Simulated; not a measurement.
## Single-point calculation, with input and output: EuHg

- system: EuHg (Pm-3m, 2 atoms in the cell)
- method: DFT, LDA, plane waves, PAW, Ueff = 5 eV on Eu f, spin-polarised

The structure was built on a prototype by a generator; it need not be a known phase. Figures and captions count atoms from 1; the log counts them from 0 in places.

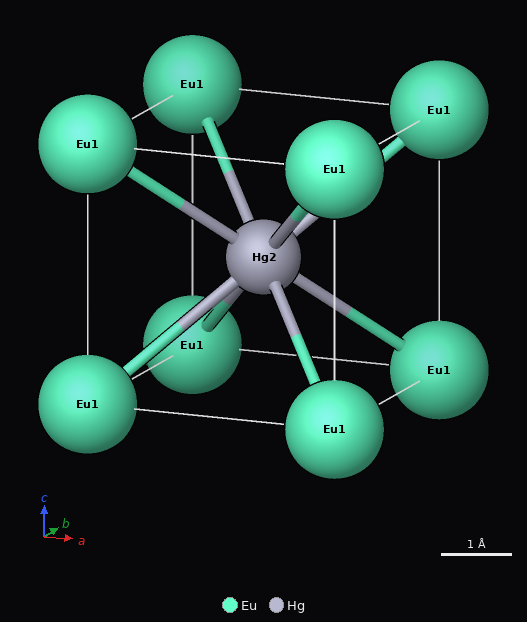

**Figure 1.** The structure as given in the input (ball-and-stick view of the cell of the calculation, seen slightly off an axis; atoms are numbered from 1 in the order of the input). Near neighbours in the crystal (not all of them lie inside the picture): Eu has 8 Hg at 3.36 Å; Hg has 8 Eu at 3.36 Å.

Input
```yaml
crystal:
  lattice:
    - [3.8799984058, 0.0, 0.0]
    - [0.0, 3.8799984058, 0.0]
    - [0.0, 0.0, 3.8799984058]
  atoms:
    - { symbol: Eu, position: [0.0, 0.0, 0.0], spin: 7.0 }
    - { symbol: Hg, position: [0.5, 0.5, 0.5] }
basis:
  ecutwfc: 420
  ecutrho_ratio: 4
  xc_grid: 2
kpoints:
  mp_grid: { grid: [8, 8, 8] }
hamiltonian:
  xc: lda
  hubbard: { sites: [{ species: Eu, l: f, u_eff: 5.0 }] }
scf:
  occupations: { method: gaussian, width: 0.05 }
output:
  forces: true
  stress: true
magnetization:
  spin_polarized: true
```

Run as:
```bash
dft run input.yaml --threads 4 --pin off --max-ram 9216MiB --backend cpu --events-out ev --progress --plain --runs-dir out
```

Output
```
Eu: projections on atomic orbitals take those of the free atom [Kr 4d10] 4f7 5s2 5p6 5d0 6s2, of charge +0.00 (hamiltonian.pseudopotentials.projection_atoms); the dataset's partial waves leave at most 1.0e-3 of an orbital's norm unspanned inside its sphere
Hg: projections on atomic orbitals take those of the free atom [Kr 4d10 4f14] 5s2 5p6 5d10 6s2, of charge +0.00 (hamiltonian.pseudopotentials.projection_atoms); the dataset's partial waves leave at most 1.0e-4 of an orbital's norm unspanned inside its sphere
Engine: dft, x86_64-unknown-linux-gnu
Pseudopotentials: kind: paw
Pseudopotential: Eu, paw, valence charge 17, recommended cutoff 420 eV (normal), Eu.paw
Pseudopotential: Hg, paw, valence charge 20, recommended cutoff 420 eV (normal), Hg.paw
Functional definition: SPW92
  exchange = slater_x
  correlation = pw_c
Crystal: 2 atoms, lattice volume = 58.411 Å³
Basis set: ecut = 420 eV, 1189 PW (Γ), exchange–correlation on 54×54×54 points (8 copies of the dense FFT grid, shifted against one another)
Bands: 29, of which v1, the nominal top of the filled ones, is band 19 counted from 1 (18 counted from 0)
Symmetry: 48 space group operations
Space group: Pm-3m (ITA 221), of the structure as read, at distance tolerance 3.9e-5 Å
Magnetic group: BNS 221.92 (UNI 1594), of the structure as read, at distance tolerance 3.9e-5 Å
k-points: 35 of 512
Non-local potential: Eu, projectors of the file, l = 0: 3, l = 1: 2, l = 2: 2, l = 3: 3
Non-local potential: Hg, projectors of the file, l = 0: 3, l = 1: 2, l = 2: 2, l = 3: 1
PAW form: soft (Blöchl's): semilocal exchange-correlation on the pseudo side does not see the compensation charge
PAW frozen core: Eu, regenerated for the run's functional, and the local potential with it (the file was generated under x = pbe(κ = 0.804, μ = 0.2195149727645171), c = pbe(β = 0.06672455060314922))
PAW frozen core: Hg, regenerated for the run's functional, and the local potential with it (the file was generated under x = pbe(κ = 0.804, μ = 0.2195149727645171), c = pbe(β = 0.06672455060314922))
PAW one-centre angular grid: Eu, 590 points (default); XC on 64 Gauss nodes
PAW one-centre angular grid: Hg, 590 points (default); XC on 64 Gauss nodes
Initial density: superposition of atomic densities (chi_scale 0.1, normalization cell)
Initial wavefunctions: pseudopotential atomic-orbital guess
Functional: x = slater, c = lda
SCF iter   1: F=—  HF=-22087.963917 eV  |F-HF|=—  |Δ(HF+E_count)|=         —  Δρ=5.54e-2 (↑5.54e-2 ↓3.60e-2)  dr2=3.35e0  dr2_m=5.22e-1  M=7.125 μB ∫|m|=7.127 μB  β_m=0.30  ethr=3.10e-3  ⟨swp⟩=5.7  Hψ=7973  notcnv=0  defer=8
preconditioner: auto → Kerker (q_TF=auto, 2.528 Å⁻¹)  [metal: Δε(μ)=0.032 eV  Ē_g=12.396 eV  σ=0.050 eV  W_gap=0.34  n_scr=18 (ndim 8)  ℏωp=25.2 eV  f_vac=0.000  D(μ)=1.76/eV (n_scr^D=18)]
spin=Collinear: Kerker preconditioning applied to the charge; magnetization (m = ρ↑ − ρ↓) channel mixes plain (no charge-response kernel on spin).
SCF iter   2: F=—  HF=-22088.320214 eV  |F-HF|=—  |Δ(HF+E_count)|=   3.56e-1  Δρ=3.46e-2 (↑3.46e-2 ↓2.36e-2)  dr2=1.41e0  dr2_m=2.27e-1  M=7.138 μB ∫|m|=7.142 μB  β_m=0.49  ethr=3.10e-3  ⟨swp⟩=3.5  Hψ=4142  notcnv=0
SCF iter   3: F=—  HF=-22088.981026 eV  |F-HF|=—  |Δ(HF+E_count)|=   6.61e-1  Δρ=1.53e-2 (↑1.53e-2 ↓7.16e-3)  dr2=3.22e-1  dr2_m=2.62e-2  M=7.183 μB ∫|m|=7.191 μB  β_m=0.61  ethr=3.10e-3  ⟨swp⟩=2.8  Hψ=3929  notcnv=0
SCF iter   4: F=—  HF=-22089.077743 eV  |F-HF|=—  |Δ(HF+E_count)|=   9.67e-2  Δρ=3.26e-3 (↑3.26e-3 ↓3.23e-3)  dr2=2.94e-2  dr2_m=1.18e-3  M=7.203 μB ∫|m|=7.208 μB  β_m=0.71  ethr=8.71e-4  ⟨swp⟩=2.6  Hψ=4519  notcnv=0
SCF iter   5: F=—  HF=-22089.071854 eV  |F-HF|=—  |Δ(HF+E_count)|=   5.89e-3  Δρ=1.33e-3 (↑1.32e-3 ↓1.33e-3)  dr2=5.67e-3  dr2_m=1.50e-4  M=7.195 μB ∫|m|=7.199 μB  β_m=0.85  ethr=7.94e-5  ⟨swp⟩=2.8  Hψ=3622  notcnv=0
SCF iter   6: F=—  HF=-22089.075245 eV  |F-HF|=—  |Δ(HF+E_count)|=   3.39e-3  Δρ=1.32e-3 (↑1.32e-3 ↓3.65e-4)  dr2=1.02e-3  dr2_m=1.89e-4  M=7.189 μB ∫|m|=7.193 μB  β_m=0.87  ethr=1.53e-5  ⟨swp⟩=2.3  Hψ=3549  notcnv=0
SCF iter   7: F=—  HF=-22089.074965 eV  |F-HF|=—  |Δ(HF+E_count)|=   2.80e-4  Δρ=1.53e-4 (↑1.53e-4 ↓8.17e-5)  dr2=2.28e-5  dr2_m=1.78e-6  M=7.190 μB ∫|m|=7.194 μB  β_m=0.93  ethr=2.75e-6  ⟨swp⟩=2.0  Hψ=3586  notcnv=0
SCF iter   8: F=—  HF=-22089.074987 eV  |F-HF|=—  |Δ(HF+E_count)|=   2.21e-5  Δρ=2.12e-5 (↑2.12e-5 ↓2.05e-5)  dr2=8.20e-7  dr2_m=1.59e-8  M=7.190 μB ∫|m|=7.194 μB  β_m=0.97  ethr=6.15e-8  ⟨swp⟩=2.1  Hψ=3164  notcnv=0
Initial density: handed on by an earlier stage of this run
iter 1 solved again at ethr=2.65e-9 eV; its pass at ethr=2.70e-6 eV (dr2=9.81e-7 eV) is discarded
SCF iter   1: F=—  HF=-22089.074993 eV  |F-HF|=—  |Δ(HF+E_count)|=         —  Δρ=7.03e-5 (↑7.03e-5 ↓2.06e-5)  dr2=3.54e-6  dr2_m=6.91e-7  M=7.189 μB ∫|m|=7.193 μB  ethr=2.65e-9  ⟨swp⟩=2.6  Hψ=16226  notcnv=0
iteration 1: the SCF starts in the orbital order of the open f shells that the search before it chose, by its bands or by converging an SCF in each of two, with that order's moments; no other order was found more than 0.2 meV higher (one found slightly lower counts as degenerate)
preconditioner: auto → Resta (q_TF=auto, 2.528 Å⁻¹)  ε∞=4.7  [insulator: Δε(μ)=0.064 eV  Ē_g=13.094 eV  σ=0.050 eV  W_gap=0.57  n_scr=18 (ndim 8)  ℏωp=25.2 eV  f_vac=0.000  D(μ)=0.71/eV (n_scr^D=0)  ε∞_Penn≈4.7]
spin=Collinear: Resta preconditioning applied to the charge; magnetization (m = ρ↑ − ρ↓) channel mixes plain (no charge-response kernel on spin).
SCF iter   2: F=—  HF=-22089.074999 eV  |F-HF|=—  |Δ(HF+E_count)|=   5.73e-6  Δρ=1.40e-4 (↑1.40e-4 ↓2.60e-5)  dr2=1.47e-5  dr2_m=1.97e-6  M=7.190 μB ∫|m|=7.194 μB  β_m=0.30  ethr=2.65e-9  ⟨swp⟩=2.8  Hψ=3408  notcnv=0
SCF iter   3: F=—  HF=-22089.074994 eV  |F-HF|=—  |Δ(HF+E_count)|=   5.29e-6  Δρ=2.23e-5 (↑2.23e-5 ↓1.32e-5)  dr2=9.86e-7  dr2_m=1.54e-8  M=7.189 μB ∫|m|=7.193 μB  β_m=0.32  ethr=2.65e-9  ⟨swp⟩=2.4  Hψ=3148  notcnv=0
SCF iter   4: F=—  HF=-22089.074993 eV  |F-HF|=—  |Δ(HF+E_count)|=   2.37e-7  Δρ=7.98e-6 (↑4.95e-6 ↓7.98e-6)  dr2=1.17e-7  dr2_m=9.75e-9  M=7.189 μB ∫|m|=7.193 μB  β_m=0.62  ethr=2.65e-9  ⟨swp⟩=1.5  Hψ=2283  notcnv=0
SCF iter   5: F=-22089.074993 eV  HF=-22089.074993 eV  |F-HF|=1.67e-9  |Δ(HF+E_count)|=   4.29e-8  Δρ=3.74e-6 (↑3.74e-6 ↓1.23e-6)  dr2=4.32e-9  dr2_m=2.21e-9  M=7.189 μB ∫|m|=7.193 μB  ethr=2.70e-10  ⟨swp⟩=5.8  Hψ=7496  notcnv=0
SCF 1 converged in 5 iterations: F = -22089.074993 eV  dr2 = 4.32e-9
  greatest PAW one-centre occupation: 1.001 electrons in one spin orbital (limit 2), on the Eu atom at site 0 (counted from 0), in its partial waves of l = 0
SCF converged after 13 iterations (8 of them in the search for the orbital order of the open f shells)
Magnetization: 7.1894 μB (22.0947 up, 14.9053 down)
Absolute magnetization: 7.1947 μB (∫|ρ↑−ρ↓|, with the PAW one-centre terms)
Spin contamination: 0.0067 ħ² per cell (⟨S²⟩ above its minimum at these occupations)
Per-site moments (μB) at R_I (Å): [(6.951780433764917, 1.386073089252193), (0.03530213271489981, 1.386073089252193)]
Free energy (F): -22089.074993 eV
Harris-Foulkes:  -22089.074993 eV  (|F-HF|=1.67e-9)
Internal energy: -22089.074103 eV  (E = F + TS)
E sigma→0 (E₀):  -22089.074548 eV
Entropy (-TS):   -0.000890 eV (-0.445 meV/atom)
Fermi energy:    12.472753 eV
--- Per-component energies (eV) ---
  E_band       = -437.538824
  E_kinetic    = 954.627494
  E_local      = -4663.539616  (includes V_loc(G=0)·N_el)
  E_nonlocal   = 565.223609
  E_hartree    = 1933.562966
  E_xc         = -394.070885
  E_vxc        = -463.764085  (∫ρ·V_xc dr)
  E_hubbard    = 0.105151  (on-site DFT+U / exact-exchange correction)
  E_vhub       = -17.228985  (the Hubbard potential's part of the band-sum identity)
  E_paw        = -15847.233821  (= ΣΔE_a)
  E_vpaw       = -679.985097  (= ΣTr[D̂ρ^β])
  E_aug_tail   = 0.000856  (compensation charges beyond the density's cutoff)
  E_ewald      = -4639.460838
  E_core_change = 1.710981  (= ΣΔE_core)
  E_smearing   = -0.000890  (= −TS)
  E_closure    = -0.000000  (closes the sum)
  Σ components = -22089.074993   (vs F -22089.074993, Δ=0.00e0)
--- Forces (eV/Å), atoms counted from 1 ---
  atom   1  Eu     0.00000000    -0.00000000     0.00000000
  atom   2  Hg     0.00000000    -0.00000000    -0.00000000
  max |Σ_I F_I| component: 2.21e-29 eV/Å
--- Stress (GPa, compression-positive) ---
       -3.175906       0.000000      -0.000000
        0.000000      -3.175906       0.000000
        0.000000       0.000000      -3.175906
  P = ⅓ Tr σ = -3.1759 GPa (-31.759 kbar)
--- Band table (eV; the first three rows and the last of 70) ---
  k-point 0 ↑: bands = ["-102.9771", "-51.2427", "-51.2427", "-51.2427", "-28.2923", "-7.0518", "-7.0518", "-7.0518", "5.0443", "5.0443", "5.2594", "5.4436", "5.4436", "5.4436", "10.5137", "10.5137", "10.5137", "10.5278", "10.5278", "10.5278", "10.6269", "13.3649", "13.3649", "17.0000", "17.0000", "17.0000", "17.2767", "17.2767", "17.2767"]
  k-point 1 ↑: bands = ["-102.9772", "-51.2429", "-51.2427", "-51.2427", "-28.2904", "-7.0976", "-7.0486", "-7.0486", "5.0549", "5.0985", "5.4319", "5.4319", "5.4465", "5.4696", "10.4892", "10.5275", "10.5296", "10.5296", "10.5386", "10.5386", "10.6310", "13.1987", "13.3584", "15.9338", "15.9338", "16.1620", "17.2490", "18.4820", "18.4820"]
  k-point 2 ↑: bands = ["-102.9774", "-51.2432", "-51.2426", "-51.2426", "-28.2858", "-7.2059", "-7.0410", "-7.0410", "5.0807", "5.2188", "5.4045", "5.4045", "5.4536", "6.0817", "10.4274", "10.5267", "10.5532", "10.5532", "10.5810", "10.5810", "10.6409", "12.1641", "13.3418", "14.9710", "14.9710", "16.1662", "17.1821", "19.9053", "19.9053"]
  k-point 34 ↓: bands = ["-102.9739", "-51.2419", "-51.2419", "-51.2419", "-25.2748", "-5.0663", "-5.0663", "-5.0663", "5.3219", "5.3219", "5.3219", "5.7424", "5.7424", "10.0899", "11.4453", "11.4453", "11.4453", "18.6708", "18.6708", "18.6708", "19.9187", "19.9187", "20.1119", "20.1119", "20.1119", "20.2194", "20.2494", "20.2494", "20.2494"]
Occupation matrices written to [file]
```

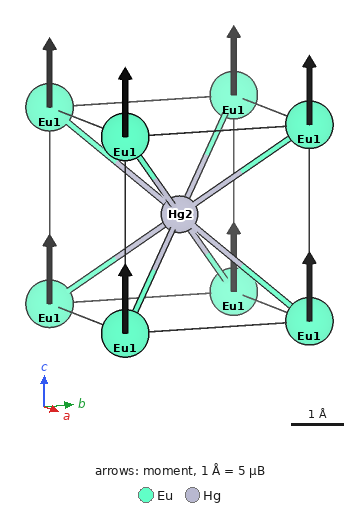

**Figure 2.** Magnetic moments of the sites as black arrows (ball-and-stick view of the cell of the calculation, seen slightly off an axis; atoms are numbered from 1 in the order of the input); small moments hardly show. The run is collinear, so the axis drawn is arbitrary. Site moments: Eu1 (6.95 μB). They are counted near the atoms and needn't add up to the moment of the cell.

Key numbers

```tsv
quantity	value
outcome	converged
space group (tolerance 0.01 Å)	Pm-3m (221)
electrons treated	37
free energy	−22089.0750 eV
Fermi energy	12.473 eV
net moment of the cell	7.19 μB
integrated absolute moment	7.19 μB
pressure	−3.18 GPa
largest force (length of the vector)	under 0.001 eV/Å
hardware	4 threads of Intel Xeon (Granite Rapids), 64 GiB of memory available, shared host
wall time	3.3 s (CPU time 11 s)
peak memory	0.51 GiB
```

Settings chosen away from the usual ones: basis.xc_grid = 2. Warnings of the run: the state was not tested for a lower one. DFT+U on an f shell has many self-consistent states, and spin–orbit coupling is left out here.
